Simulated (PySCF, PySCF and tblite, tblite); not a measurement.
# C5H8O2: telling isomers apart by computed NMR, part 2 of 4

PySCF and tblite. Atoms count from 0. Earlier steps stand in the parts before.

## 5. Shieldings, isomer A, conformer 3: PBE0/pcSseg-1 in acetone

The job: settings as JSON, then the geometry in Å.

```
{"job": {"xc": "PBE0", "basis": "pcSseg-1", "solvent": "acetone", "kind": "nmr", "pop": false}, "charge": 0, "multiplicity": 1}
C      2.620032     0.210612     0.470897
O      1.445782     0.777759     1.014504
C      0.271685     0.466372     0.455698
C      0.038821    -0.339023    -0.588088
C     -1.280220    -0.633887    -1.146981
C     -2.482823     0.018072    -0.501234
O     -1.398802    -1.378122    -2.098503
H      3.443587     0.595031     1.069239
H      2.595710    -0.880428     0.536083
H      2.753149     0.508070    -0.572657
H     -0.525623     0.975931     0.980699
H      0.848836    -0.839113    -1.099114
H     -3.380702    -0.299984    -1.024742
H     -2.399377     1.100633    -0.557872
H     -2.554469    -0.273935     0.543584
```

The log of the run:

```text
coarse grid: 12568 points
cycle   1  E = -345.1403284211  dE =  1.015e+00  |g| = 8.542e-01  |ddm| = 3.407e+00
cycle   2  E = -344.8499356478  dE =  2.904e-01  |g| = 1.501e+00  |ddm| = 2.367e+00
cycle   3  E = -345.2725292807  dE = -4.226e-01  |g| = 1.810e-01  |ddm| = 1.796e+00
cycle   4  E = -345.2791335918  dE = -6.604e-03  |g| = 5.931e-02  |ddm| = 1.738e-01
cycle   5  E = -345.2797369703  dE = -6.034e-04  |g| = 1.977e-02  |ddm| = 4.697e-02
cycle   6  E = -345.2798091763  dE = -7.221e-05  |g| = 5.328e-03  |ddm| = 1.502e-02
cycle   7  E = -345.2798139313  dE = -4.755e-06  |g| = 1.750e-03  |ddm| = 4.761e-03
final grid: 121432 points
cycle   8  E = -345.3429392742  dE = -2.748e-05  |g| = 1.579e-02  |ddm| = 3.899e-02
cycle   9  E = -345.3428455223  dE =  9.375e-05  |g| = 2.757e-02  |ddm| = 3.026e-02
cycle  10  E = -345.3429855093  dE = -1.400e-04  |g| = 2.225e-03  |ddm| = 2.102e-02
cycle  11  E = -345.3429864948  dE = -9.855e-07  |g| = 3.654e-04  |ddm| = 1.728e-03
cycle  12  E = -345.3429865099  dE = -1.508e-08  |g| = 2.174e-04  |ddm| = 3.987e-04
cycle  13  E = -345.3429865187  dE = -8.753e-09  |g| = 3.904e-05  |ddm| = 1.955e-04
cycle  14  E = -345.3429865190  dE = -3.173e-10  |g| = 1.334e-05  |ddm| = 4.749e-05
converged SCF energy = -345.3429865190

GIAO shielding tensors (ppm)
atom      isotropic    diamagn.    paramagn.     s11        s22        s33       span
  0 C      129.731     246.526    -116.795     98.266    111.218    179.710     81.444
  1 O      194.740     396.534    -201.794     69.022    184.632    330.565    261.543
  2 C       12.131     255.547    -243.417    -91.217     23.009    104.600    195.818
  3 C       75.898     262.199    -186.301     13.820     70.059    143.815    129.996
  4 C      -16.139     247.787    -263.926    -91.095    -63.379    106.056    197.151
  5 C      159.221     252.289     -93.068    142.909    142.957    191.796     48.887
  6 O     -262.926     400.681    -663.607   -784.419   -320.206    315.848   1100.267
  7 H       27.284      27.376      -0.092     23.362     25.946     32.544      9.182
  8 H       27.910      29.760      -1.850     24.821     25.802     33.108      8.287
  9 H       27.910      29.505      -1.595     24.818     25.808     33.103      8.285
 10 H       23.806      33.083      -9.278     20.741     22.578     28.097      7.356
 11 H       26.354      35.186      -8.832     23.985     24.561     30.516      6.530
 12 H       29.907      27.613       2.294     26.727     28.274     34.720      7.993
 13 H       29.107      29.921      -0.813     25.444     29.238     32.639      7.195
 14 H       29.105      30.218      -1.113     25.435     29.255     32.625      7.190
```

Wall time 13 s (1 thread of Arm Neoverse V2, shared host); peak memory 0.81 GiB.

This run: HOMO -7.23 eV, LUMO -1.12 eV; dipole 4.65 D.

## 6. Boltzmann average, isomer A: properties at PBE0/pcSseg-1 in acetone

The job: settings as JSON, then the geometry in Å.

```
{"job": {"study": "conf", "smiles": "CO/C=C/C(C)=O", "search": {"seed": 7407, "n_embed": 90, "ff_keep": 18, "window": 2.5, "nmax": 6, "temps": [250, 298.15, 350], "t_ref": 298.15, "order": 0.0005}, "level": {"nmr": {"xc": "PBE0", "basis": "pcSseg-1", "solvent": "acetone"}}, "kind": "conf"}, "charge": 0, "multiplicity": 1}
C     -2.616489    -0.164173     0.550620
O     -1.702274     0.015638     1.612788
C     -0.405679     0.090855     1.317679
C      0.201618     0.023348     0.124152
C      1.658222     0.135182     0.042473
C      2.211014     0.050075    -1.362543
O      2.370896     0.284442     1.012867
H     -3.605666    -0.186775     1.003634
H     -2.557973     0.662694    -0.162642
H     -2.430224    -1.106599     0.028042
H      0.194027     0.227473     2.209998
H     -0.338630    -0.110783    -0.799517
H      3.293856     0.134621    -1.342780
H      1.794727     0.851931    -1.969260
H      1.928162    -0.899939    -1.811576
```

The log of the run:

```text
conformer  sym    E(xTB)   E(DFT)   G(298.15 K)  weight  dipole/D
    1     Cs      0.000    0.000    0.000   0.6836    5.642
    2     Cs      1.369    1.635    1.002   0.1260    3.739
    3     Cs      1.343    0.466    0.757   0.1904    4.649

mean shielding (ppm) by class
class atoms           250 K   298.15 K      350 K
  0 C  0             128.96    128.822    128.687
  1 O  1            197.547    197.846    198.145
  2 C  2             14.397     14.241     14.105
  3 C  3             80.462     80.169     79.915
  4 C  4             -16.01    -16.035    -16.057
  5 C  5            153.947    154.081     154.18
  6 O  6           -208.814   -210.168    -211.16
  7 H  7,8,9         27.672     27.668     27.663
  8 H  10            23.797       23.8     23.803
  9 H  11            26.011     26.012     26.012
 10 H  12,13,14      29.395     29.396     29.398
```

The search (ETKDG and KDG, MMFF94s, GFN2-xTB) embedded 90 structures, kept 4 distinct ones after the force field and 4 after xTB; 3 were carried on (window 2.5 kcal/mol at the search's own energies). Energies: PBE0/pcSseg-1 in acetone with D3(BJ).

The conformers at 298 K:

```csv
no.,group,mirror pair,ΔE xTB,ΔE DFT,ΔG,weight (%),μ (D),C0–O1–C2–C3 (°),C2–C3–C4–O6 (°),"A, B, C (GHz)"
1,Cs,no,0.00,0.00,0.00,68.4,5.64,0,0,"6.78, 1.32, 1.12"
2,Cs,no,1.37,1.64,1.00,12.6,3.74,-179,1,"8.56, 1.16, 1.03"
3,Cs,no,1.34,0.47,0.76,19.0,4.65,0,180,"6.60, 1.33, 1.12"
```

Energies in kcal/mol. ΔG holds xTB vibrations and rotation, symmetry numbers and mirror pairs.

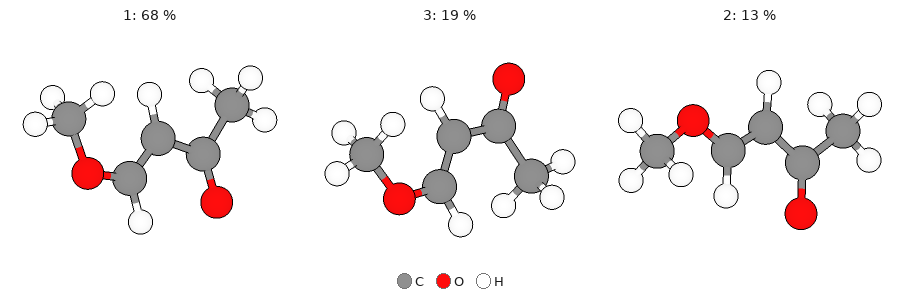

Conformers, most populated first.

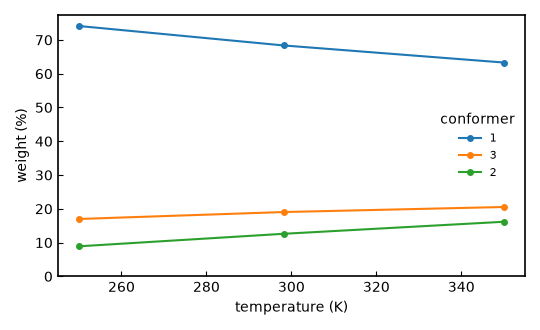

Weights against temperature.

How the weights hang on the way they are made:

```
                                  scheme    1   3   2  mean μ (D)
                         DFT free energy   68  19  13        5.21
            DFT energy, symmetry counted   66  30   4        5.26
                        DFT energy alone   66  30   4        5.26
            xTB energy, symmetry counted   83   9   8        5.40
                         xTB free energy   74   5  21        5.19
                   lowest conformer only  100   0   0        5.64
                           equal weights   33  33  33        4.68
conformers found from three starts alone   84   0  16        5.35
```

Shifts against references run at the same level (17O H2O 343.9, 1H TMS 31.69, 13C TMS 187.8 ppm of shielding), by class of atoms, at 298 K:

| atoms | environment | no. 1 | no. 3 | no. 2 | average |
| --- | --- | --- | --- | --- | --- |
| C4 | ketone carbonyl carbon | 203.8 | 204.0 | 204.3 | 203.9 |
| C2 | alkene carbon bearing oxygen | 172.7 | 175.7 | 175.2 | 173.6 |
| C3 | β carbon of an enol-ether or enamine type C=C | 105.9 | 111.9 | 110.5 | 107.7 |
| C0 | methyl carbon bonded to O | 58.6 | 58.1 | 62.6 | 59.0 |
| C5 | methyl carbon α to a carbonyl | 35.0 | 28.6 | 34.9 | 33.7 |
| H10 | hydrogen on an alkene carbon bearing oxygen | 7.90 | 7.88 | 7.83 | 7.89 |
| H11 | hydrogen on a β carbon of an enol-ether or enamine type C=C | 5.73 | 5.34 | 5.90 | 5.68 |
| H7, H8, H9 | hydrogen on a methyl carbon bonded to O | 4.01 | 3.99 | 4.15 | 4.02 |
| H12, H13, H14 | hydrogen on a methyl carbon α to a carbonyl | 2.30 | 2.32 | 2.25 | 2.29 |
| O6 | ketone oxygen | 541.6 | 606.9 | 542.1 | 554.1 |
| O1 | ether oxygen | 146.8 | 149.2 | 137.4 | 146.1 |

Effective distances for nuclear Overhauser effects, ⟨r⁻⁶⟩^(−1/6) over all pairs of two classes (Å): H7···H11 2.64; H11···H12 2.85; H10···H11 3.07; H10···H12 3.33; H7···H10 3.39.

## 7. GFN2-xTB relaxation, isomer B, conformer 1

The job: settings as JSON, then the geometry in Å.

```
{"job": {"xc": "GFN2-xTB", "basis": "xTB", "kind": "relax"}, "charge": 0, "multiplicity": 1}
C      2.343400     0.563400     0.475600
O      0.975700     0.429400     0.043400
C      0.659200    -0.870100    -0.237100
C     -0.600000    -1.302300    -0.425000
C     -1.862300    -0.531000    -0.317700
C     -1.839100     0.941800    -0.017600
O     -2.923200    -1.122000    -0.514200
H      3.029600     0.294100    -0.324700
H      2.509000     1.614200     0.728500
H      2.523900    -0.038300     1.374300
H      1.490200    -1.541400    -0.344800
H     -0.764400    -2.360500    -0.653700
H     -2.865000     1.325700     0.009500
H     -1.280900     1.482500    -0.792300
H     -1.400600     1.122500     0.974000
```

The log of the run:

```text
step      E/eV     max force
  0    -622.32258    1.281
  1    -622.36580    1.128
  2    -622.38234    0.309
  3    -622.39093    0.285
  4    -622.40059    0.257
  5    -622.40419    0.215
  6    -622.40796    0.114
  7    -622.40960    0.085
  8    -622.41080    0.100
  9    -622.41236    0.108
 10    -622.41419    0.122
 11    -622.41613    0.138
 12    -622.41804    0.151
 13    -622.41980    0.150
 14    -622.42126    0.100
 15    -622.42237    0.086
 16    -622.42324    0.091
 17    -622.42399    0.094
 18    -622.42477    0.110
 19    -622.42564    0.092
 20    -622.42652    0.071
 21    -622.42725    0.062
 22    -622.42781    0.059
 23    -622.42829    0.061
 24    -622.42869    0.045
 25    -622.42901    0.050
 26    -622.42924    0.039
 27    -622.42924    0.039
 28    -622.42932    0.027
 29    -622.42947    0.045
 30    -622.42952    0.031
 31    -622.42958    0.037
 32    -622.42966    0.037
 33    -622.42969    0.017
 34    -622.42974    0.033
 35    -622.42980    0.050
 36    -622.42987    0.043
 37    -622.42993    0.021
 38    -622.42998    0.018
 39    -622.43003    0.031
 40    -622.43009    0.032
 41    -622.43014    0.021
 42    -622.43019    0.017
 43    -622.43024    0.023
 44    -622.43028    0.026
 45    -622.43032    0.018
 46    -622.43037    0.020
 47    -622.43044    0.036
 48    -622.43055    0.046
 49    -622.43068    0.046
 50    -622.43079    0.028
 51    -622.43089    0.029
 52    -622.43099    0.042
 53    -622.43107    0.034
 54    -622.43112    0.024
 55    -622.43115    0.014
 56    -622.43118    0.021
 57    -622.43120    0.021
 58    -622.43122    0.019
 59    -622.43125    0.012
 60    -622.43127    0.021
 61    -622.43131    0.034
 62    -622.43135    0.037
 63    -622.43140    0.025
 64    -622.43144    0.016
 65    -622.43148    0.020
 66    -622.43152    0.030
 67    -622.43158    0.032
 68    -622.43165    0.025
 69    -622.43172    0.021
 70    -622.43178    0.023
 71    -622.43184    0.034
 72    -622.43188    0.028
 73    -622.43191    0.014
 74    -622.43192    0.005
 75    -622.43192    0.007
 76    -622.43193    0.009
 77    -622.43193    0.008
 78    -622.43194    0.007
 79    -622.43194    0.007
 80    -622.43194    0.005
 81    -622.43195    0.005
 82    -622.43195    0.004
 83    -622.43195    0.005
 84    -622.43195    0.005
 85    -622.43196    0.004
```

The energy fell by 0.109 eV, and the atoms moved 0.12 Å (root mean square).

**GFN2-xTB relaxation, isomer B, conformer 2**

The job: settings as JSON, then the geometry in Å.

```
{"job": {"xc": "GFN2-xTB", "basis": "xTB", "kind": "relax"}, "charge": 0, "multiplicity": 1}
C      2.793400    -0.303000     0.235000
O      1.396600    -0.522600     0.478400
C      0.689300    -0.618300    -0.665900
C     -0.549200    -0.104100    -0.834300
C     -1.239300     0.668600     0.241900
C     -2.721600     0.434300     0.387300
O     -0.647200     1.507700     0.911600
H      2.936200     0.618500    -0.346100
H      3.294800    -0.178700     1.199300
H      3.228100    -1.158800    -0.273600
H      1.166800    -1.189200    -1.448600
H     -1.107100    -0.281400    -1.738800
H     -3.025600    -0.491000    -0.093900
H     -3.260400     1.271400    -0.052100
H     -2.959400     0.354600     1.455100
```

The log of the run:

```text
step      E/eV     max force
  0    -622.11928    1.470
  1    -622.14613    1.464
  2    -622.16889    0.296
  3    -622.17681    0.355
  4    -622.18779    0.367
  5    -622.19251    0.227
  6    -622.19742    0.207
  7    -622.20203    0.240
  8    -622.20697    0.243
  9    -622.21211    0.266
 10    -622.21884    0.311
 11    -622.22663    0.303
 12    -622.23433    0.269
 13    -622.24122    0.254
 14    -622.24765    0.320
 15    -622.25389    0.393
 16    -622.25942    0.332
 17    -622.26372    0.176
 18    -622.26735    0.170
 19    -622.27182    0.263
 20    -622.27795    0.364
 21    -622.28461    0.327
 22    -622.29019    0.186
 23    -622.29462    0.212
 24    -622.29851    0.220
 25    -622.30124    0.313
 26    -622.30413    0.172
 27    -622.30587    0.092
 28    -622.30736    0.121
 29    -622.30852    0.158
 30    -622.31038    0.159
 31    -622.31166    0.099
 32    -622.31265    0.085
 33    -622.31365    0.101
 34    -622.31486    0.122
 35    -622.31624    0.114
 36    -622.31767    0.091
 37    -622.31894    0.080
 38    -622.32002    0.093
 39    -622.32102    0.070
 40    -622.32202    0.076
 41    -622.32297    0.072
 42    -622.32381    0.082
 43    -622.32465    0.084
 44    -622.32557    0.098
 45    -622.32666    0.100
 46    -622.32804    0.148
 47    -622.32976    0.172
 48    -622.33142    0.123
 49    -622.33255    0.083
 50    -622.33323    0.084
 51    -622.33400    0.133
 52    -622.33531    0.173
 53    -622.33739    0.192
 54    -622.34002    0.172
 55    -622.34256    0.147
 56    -622.34470    0.253
 57    -622.34628    0.145
 58    -622.34755    0.084
 59    -622.34888    0.065
 60    -622.34956    0.093
 61    -622.35026    0.093
 62    -622.35090    0.071
 63    -622.35157    0.070
 64    -622.35234    0.078
 65    -622.35341    0.114
 66    -622.35493    0.167
 67    -622.35621    0.098
 68    -622.35726    0.087
 69    -622.35818    0.077
 70    -622.35913    0.071
 71    -622.35991    0.060
 72    -622.36078    0.076
 73    -622.36165    0.100
 74    -622.36280    0.117
 75    -622.36404    0.160
 76    -622.36520    0.108
 77    -622.36608    0.107
 78    -622.36700    0.061
 79    -622.36775    0.049
 80    -622.36826    0.087
 81    -622.36862    0.044
 82    -622.36882    0.029
 83    -622.36882    0.029
 84    -622.36889    0.025
 85    -622.36902    0.046
 86    -622.36906    0.033
 87    -622.36909    0.027
 88    -622.36913    0.012
 89    -622.36914    0.012
 90    -622.36915    0.010
 91    -622.36917    0.009
 92    -622.36918    0.010
 93    -622.36919    0.011
 94    -622.36920    0.009
 95    -622.36921    0.010
 96    -622.36923    0.010
 97    -622.36924    0.010
 98    -622.36926    0.010
 99    -622.36927    0.008
100    -622.36928    0.009
101    -622.36929    0.011
102    -622.36930    0.011
103    -622.36932    0.012
104    -622.36934    0.013
105    -622.36936    0.015
106    -622.36939    0.013
107    -622.36941    0.011
108    -622.36943    0.013
109    -622.36946    0.014
110    -622.36949    0.014
111    -622.36951    0.011
112    -622.36954    0.014
113    -622.36957    0.014
114    -622.36959    0.011
115    -622.36961    0.009
116    -622.36962    0.011
117    -622.36964    0.011
118    -622.36965    0.010
119    -622.36967    0.011
120    -622.36969    0.012
121    -622.36970    0.011
122    -622.36973    0.017
123    -622.36976    0.019
124    -622.36979    0.016
125    -622.36983    0.014
126    -622.36987    0.017
127    -622.36991    0.019
128    -622.36996    0.021
129    -622.37000    0.019
130    -622.37005    0.017
131    -622.37008    0.015
132    -622.37012    0.014
133    -622.37015    0.015
134    -622.37017    0.021
135    -622.37020    0.017
136    -622.37025    0.017
137    -622.37030    0.020
138    -622.37033    0.022
139    -622.37037    0.019
140    -622.37040    0.013
141    -622.37042    0.012
142    -622.37043    0.010
143    -622.37043    0.007
144    -622.37044    0.006
145    -622.37045    0.005
146    -622.37045    0.004
147    -622.37045    0.004
148    -622.37046    0.005
149    -622.37046    0.006
150    -622.37047    0.008
151    -622.37048    0.010
152    -622.37049    0.012
153    -622.37051    0.013
154    -622.37053    0.010
155    -622.37054    0.006
156    -622.37055    0.004
157    -622.37055    0.004
```

Gain 0.251 eV; displacement 0.46 Å root mean square.

[end of part 2 of 4]
